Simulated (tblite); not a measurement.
**Geometry relaxation, with input and output: C7H14O**

System: C7H14O.
Method: GFN2-xTB geometry optimisation, gas phase (tblite 0.8.0).

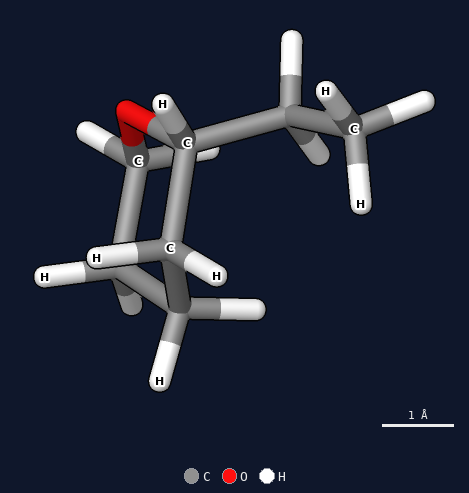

The structure as given in the input (stick view, seen at a tilt). Bond lengths as drawn: C–C 1.52 to 1.54 Å, C–H 1.08 to 1.11 Å and C–O 1.44 Å.

## Input
```
{"job": {"xc": "GFN2-xTB", "basis": "xTB", "kind": "relax"}, "charge": 0, "multiplicity": 1}
C      2.680700    -0.437500     0.152100
C      1.513100     0.419200    -0.366700
C      0.414100     0.618400     0.687400
C     -0.357300    -0.640300     1.073000
C     -1.294700    -1.125500    -0.015500
C     -2.190900     0.019700    -0.489100
C     -1.357800     1.251800    -0.839200
O     -0.509000     1.639100     0.253100
H      3.092300    -0.024100     1.078400
H      3.468900    -0.466200    -0.588400
H      2.356200    -1.467000     0.341700
H      1.901100     1.393600    -0.655400
H      1.118300    -0.037200    -1.262500
H      0.878400     1.023900     1.587500
H     -0.973200    -0.408900     1.964800
H      0.322000    -1.450600     1.388500
H     -1.908900    -1.949800     0.345000
H     -0.713100    -1.512700    -0.869100
H     -2.789500    -0.286800    -1.340200
H     -2.872400     0.276300     0.332500
H     -2.028600     2.097500    -1.043200
H     -0.760200     1.086700    -1.735500
```

The first line tells a small driver script what to run in tblite; the rest is the geometry in Å.

Machine: 1 CPU thread, shared host.

Run as:
```bash
OMP_NUM_THREADS=1 python <driver script> task.json out
```

## Log
```
step      E/eV     max force
  0    -713.08064    0.983
  1    -713.11985    0.328
  2    -713.12658    0.297
  3    -713.13718    0.201
  4    -713.14287    0.193
  5    -713.14616    0.090
  6    -713.14730    0.073
  7    -713.14821    0.071
  8    -713.14898    0.062
  9    -713.14956    0.047
 10    -713.15001    0.057
 11    -713.15056    0.063
 12    -713.15129    0.079
 13    -713.15206    0.059
 14    -713.15268    0.057
 15    -713.15318    0.051
 16    -713.15368    0.067
 17    -713.15422    0.058
 18    -713.15472    0.045
 19    -713.15511    0.044
 20    -713.15544    0.044
 21    -713.15574    0.038
 22    -713.15574    0.038
 23    -713.15588    0.032
 24    -713.15607    0.027
 25    -713.15617    0.035
 26    -713.15635    0.027
 27    -713.15646    0.025
 28    -713.15657    0.024
 29    -713.15670    0.026
 30    -713.15686    0.028
 31    -713.15702    0.026
 32    -713.15713    0.025
 33    -713.15723    0.020
 34    -713.15733    0.022
 35    -713.15743    0.024
 36    -713.15753    0.021
 37    -713.15764    0.023
 38    -713.15777    0.032
 39    -713.15796    0.037
 40    -713.15818    0.036
 41    -713.15839    0.033
 42    -713.15858    0.028
 43    -713.15877    0.037
 44    -713.15899    0.038
 45    -713.15925    0.039
 46    -713.15947    0.032
 47    -713.15965    0.029
 48    -713.15978    0.026
 49    -713.15992    0.027
 50    -713.16006    0.030
 51    -713.16022    0.029
 52    -713.16040    0.030
 53    -713.16058    0.028
 54    -713.16073    0.031
 55    -713.16089    0.031
 56    -713.16106    0.030
 57    -713.16124    0.026
 58    -713.16142    0.025
 59    -713.16161    0.034
 60    -713.16185    0.038
 61    -713.16215    0.039
 62    -713.16245    0.031
 63    -713.16267    0.029
 64    -713.16283    0.027
 65    -713.16298    0.030
 66    -713.16313    0.027
 67    -713.16328    0.032
 68    -713.16341    0.032
 69    -713.16355    0.029
 70    -713.16370    0.038
 71    -713.16387    0.028
 72    -713.16400    0.020
 73    -713.16406    0.019
 74    -713.16416    0.021
 75    -713.16425    0.022
 76    -713.16434    0.022
 77    -713.16442    0.022
 78    -713.16448    0.018
 79    -713.16454    0.016
 80    -713.16459    0.015
 81    -713.16464    0.019
 82    -713.16468    0.013
 83    -713.16471    0.013
 84    -713.16474    0.013
 85    -713.16477    0.012
 86    -713.16479    0.009
 87    -713.16480    0.010
 88    -713.16482    0.009
 89    -713.16484    0.011
 90    -713.16486    0.010
 91    -713.16488    0.011
 92    -713.16490    0.011
 93    -713.16493    0.012
 94    -713.16496    0.014
 95    -713.16499    0.010
 96    -713.16502    0.012
 97    -713.16504    0.010
 98    -713.16506    0.011
 99    -713.16508    0.009
100    -713.16509    0.008
101    -713.16510    0.007
102    -713.16510    0.007
103    -713.16511    0.006
104    -713.16512    0.006
105    -713.16513    0.005
106    -713.16513    0.006
107    -713.16514    0.005
108    -713.16514    0.006
109    -713.16515    0.005
110    -713.16515    0.005
111    -713.16516    0.003
```

## Trajectory as extended XYZ (Å, eV, eV/Å), 5 of the 12 frames kept, from step=0 to step=111
```
22
Properties=species:S:1:pos:R:3:forces:R:3 step=0 energy=-713.08064
C     2.6807   -0.4375    0.1521   -0.3550  -0.0110   0.1760
C     1.5131    0.4192   -0.3667    0.5080  -0.3580   0.4060
C     0.4141    0.6184    0.6874   -0.4690   0.3540  -0.6410
C    -0.3573   -0.6403    1.0730   -0.1500  -0.4330   0.8700
C    -1.2947   -1.1255   -0.0155    0.1940  -0.1130  -0.7580
C    -2.1909    0.0197   -0.4891   -0.0090  -0.0180   0.4460
C    -1.3578    1.2518   -0.8392    0.1680   0.0900   0.6370
O    -0.5090    1.6391    0.2531   -0.1400  -0.2650  -0.2330
H     3.0923   -0.0241    1.0784   -0.1370  -0.0740  -0.1950
H     3.4689   -0.4662   -0.5884    0.1290  -0.0040  -0.1120
H     2.3562   -1.4670    0.3417    0.0830   0.2730  -0.0160
H     1.9011    1.3936   -0.6554   -0.0340   0.1960   0.0900
H     1.1183   -0.0372   -1.2625   -0.1930  -0.2320  -0.2100
H     0.8784    1.0239    1.5875   -0.0090   0.2110   0.0640
H    -0.9732   -0.4089    1.9648    0.2330   0.0700  -0.3220
H     0.3220   -1.4506    1.3885   -0.0910   0.3290  -0.2370
H    -1.9089   -1.9498    0.3450   -0.0260  -0.0340   0.0920
H    -0.7131   -1.5127   -0.8691   -0.1060   0.1350   0.1820
H    -2.7895   -0.2868   -1.3402   -0.0600  -0.0160  -0.1820
H    -2.8724    0.2763    0.3325    0.0850   0.0490  -0.1310
H    -2.0286    2.0975   -1.0432    0.2520  -0.0070   0.2340
H    -0.7602    1.0867   -1.7355    0.1260  -0.1430  -0.1620
22
Properties=species:S:1:pos:R:3:forces:R:3 step=30 energy=-713.15686
C     2.6696   -0.4376    0.1721   -0.0110   0.0140  -0.0060
C     1.5066    0.3811   -0.3731   -0.0230   0.0090   0.0020
C     0.3984    0.6259    0.6665    0.0150  -0.0160  -0.0090
C    -0.3622   -0.6446    1.0736    0.0150   0.0200   0.0020
C    -1.2788   -1.1235   -0.0496    0.0100  -0.0010   0.0040
C    -2.1975    0.0234   -0.4623   -0.0020   0.0010   0.0050
C    -1.3548    1.2498   -0.8143   -0.0060   0.0000  -0.0020
O    -0.5040    1.6378    0.2419    0.0130  -0.0250   0.0010
H     3.0533    0.0024    1.0893    0.0130   0.0100   0.0070
H     3.4733   -0.4693   -0.5594    0.0220   0.0050   0.0030
H     2.3667   -1.4606    0.3803   -0.0030  -0.0020   0.0150
H     1.8670    1.3635   -0.6888    0.0120  -0.0170  -0.0010
H     1.1007   -0.1207   -1.2524   -0.0050  -0.0050   0.0110
H     0.8668    1.0615    1.5592   -0.0070  -0.0180  -0.0150
H    -0.9715   -0.4052    1.9483   -0.0090  -0.0080  -0.0070
H     0.3446   -1.4238    1.3582   -0.0070   0.0090  -0.0100
H    -1.8666   -1.9787    0.2890   -0.0180  -0.0030   0.0110
H    -0.6859   -1.4506   -0.9061    0.0040   0.0140  -0.0140
H    -2.8107   -0.2576   -1.3197    0.0010   0.0110  -0.0050
H    -2.8592    0.2757    0.3687    0.0030  -0.0050   0.0100
H    -1.9923    2.1184   -0.9955   -0.0090   0.0060  -0.0040
H    -0.7739    1.0522   -1.7269   -0.0070   0.0000   0.0020
22
Properties=species:S:1:pos:R:3:forces:R:3 step=60 energy=-713.16185
C     2.7135   -0.3882    0.2161   -0.0060  -0.0020   0.0130
C     1.5142    0.3344   -0.3861    0.0150  -0.0200  -0.0090
C     0.4029    0.5918    0.6460    0.0030  -0.0010   0.0100
C    -0.3678   -0.6767    1.0388   -0.0150  -0.0110  -0.0110
C    -1.3122   -1.1149   -0.0779   -0.0120  -0.0040  -0.0080
C    -2.2250    0.0528   -0.4417    0.0070  -0.0070  -0.0010
C    -1.3633    1.2615   -0.8069   -0.0080  -0.0110  -0.0060
O    -0.4821    1.6233    0.2338   -0.0170  -0.0180  -0.0060
H     3.0852    0.1484    1.0868    0.0190   0.0070  -0.0300
H     3.5155   -0.4609   -0.5163   -0.0250   0.0130   0.0260
H     2.4482   -1.3965    0.5267    0.0080   0.0130  -0.0110
H     1.8322    1.3057   -0.7726   -0.0050  -0.0040   0.0100
H     1.1302   -0.2491   -1.2233   -0.0090   0.0020  -0.0190
H     0.8749    1.0112    1.5426    0.0100   0.0150   0.0290
H    -0.9557   -0.4596    1.9335   -0.0030   0.0110  -0.0110
H     0.3349   -1.4734    1.2827    0.0030   0.0130  -0.0010
H    -1.9022   -1.9750    0.2456    0.0060   0.0060   0.0050
H    -0.7373   -1.4153   -0.9569   -0.0210  -0.0200   0.0020
H    -2.8721   -0.2055   -1.2819    0.0120   0.0210   0.0120
H    -2.8517    0.3083    0.4155    0.0100  -0.0100  -0.0110
H    -1.9862    2.1442   -0.9728    0.0160   0.0090   0.0090
H    -0.8065    1.0529   -1.7323    0.0120  -0.0030   0.0060
22
Properties=species:S:1:pos:R:3:forces:R:3 step=80 energy=-713.16459
C     2.7437   -0.3403    0.2294   -0.0060   0.0040  -0.0070
C     1.5116    0.3100   -0.3872   -0.0150   0.0030   0.0010
C     0.4019    0.5613    0.6492   -0.0050  -0.0030   0.0070
C    -0.3804   -0.7079    1.0189   -0.0050  -0.0020  -0.0010
C    -1.3467   -1.1181   -0.0906   -0.0070   0.0070  -0.0080
C    -2.2342    0.0730   -0.4392   -0.0030   0.0070  -0.0060
C    -1.3464    1.2628   -0.8006   -0.0020  -0.0030  -0.0030
O    -0.4733    1.6063    0.2522    0.0030  -0.0040  -0.0090
H     3.1328    0.2692    1.0419   -0.0030   0.0020  -0.0030
H     3.5239   -0.4505   -0.5200    0.0020  -0.0050  -0.0060
H     2.5091   -1.3268    0.6224    0.0070   0.0020   0.0040
H     1.7872    1.2778   -0.8126    0.0070   0.0010   0.0080
H     1.1407   -0.3181   -1.1983    0.0000  -0.0090   0.0000
H     0.8742    0.9618    1.5551    0.0090   0.0010   0.0020
H    -0.9567   -0.5020    1.9235    0.0050  -0.0040   0.0070
H     0.3184   -1.5157    1.2364    0.0000   0.0010   0.0110
H    -1.9546   -1.9630    0.2397    0.0060   0.0010   0.0050
H    -0.7941   -1.4340   -0.9782    0.0040   0.0010   0.0010
H    -2.8947   -0.1608   -1.2753    0.0020   0.0000  -0.0020
H    -2.8462    0.3384    0.4254   -0.0010  -0.0090  -0.0060
H    -1.9473    2.1584   -0.9775    0.0080   0.0000   0.0070
H    -0.7791    1.0377   -1.7155   -0.0050   0.0080  -0.0010
22
Properties=species:S:1:pos:R:3:forces:R:3 step=111 energy=-713.16516
C     2.7482   -0.3315    0.2261    0.0010  -0.0010   0.0020
C     1.5048    0.2993   -0.3878    0.0020  -0.0010   0.0000
C     0.4018    0.5539    0.6548    0.0010   0.0010   0.0000
C    -0.3859   -0.7120    1.0228   -0.0010  -0.0010  -0.0010
C    -1.3474   -1.1177   -0.0927   -0.0020  -0.0010  -0.0020
C    -2.2311    0.0748   -0.4472   -0.0010   0.0010   0.0000
C    -1.3430    1.2692   -0.7929    0.0000   0.0000  -0.0010
O    -0.4705    1.6031    0.2634   -0.0020   0.0000   0.0000
H     3.1498    0.3022    1.0136   -0.0010   0.0010  -0.0010
H     3.5157   -0.4630   -0.5333   -0.0020  -0.0010   0.0000
H     2.5225   -1.3061    0.6526    0.0010   0.0000   0.0000
H     1.7698    1.2639   -0.8268    0.0000  -0.0010   0.0000
H     1.1335   -0.3434   -1.1872   -0.0010   0.0020  -0.0010
H     0.8804    0.9503    1.5593    0.0010   0.0010   0.0010
H    -0.9647   -0.5042    1.9254    0.0000   0.0000   0.0010
H     0.3090   -1.5222    1.2441    0.0020   0.0000   0.0010
H    -1.9588   -1.9612    0.2341   -0.0020  -0.0020   0.0010
H    -0.7898   -1.4354   -0.9765    0.0020   0.0020  -0.0020
H    -2.8798   -0.1564   -1.2932    0.0000  -0.0010   0.0010
H    -2.8556    0.3331    0.4103    0.0000   0.0010   0.0010
H    -1.9439    2.1667   -0.9591   -0.0010  -0.0010   0.0000
H    -0.7755    1.0561   -1.7106    0.0020   0.0000   0.0000
```

## Results in brief

| quantity | value |
| --- | --- |
| outcome | converged |
| total energy | −713.1652 eV |
| peak memory | 0.19 GiB |

Time and hardware: the GFN2-xTB geometry optimisation behind this (22 atoms in its input) took 0.39 s of wall time on one thread of AMD EPYC 9R45. The machine was shared with other jobs, which can slow a run.
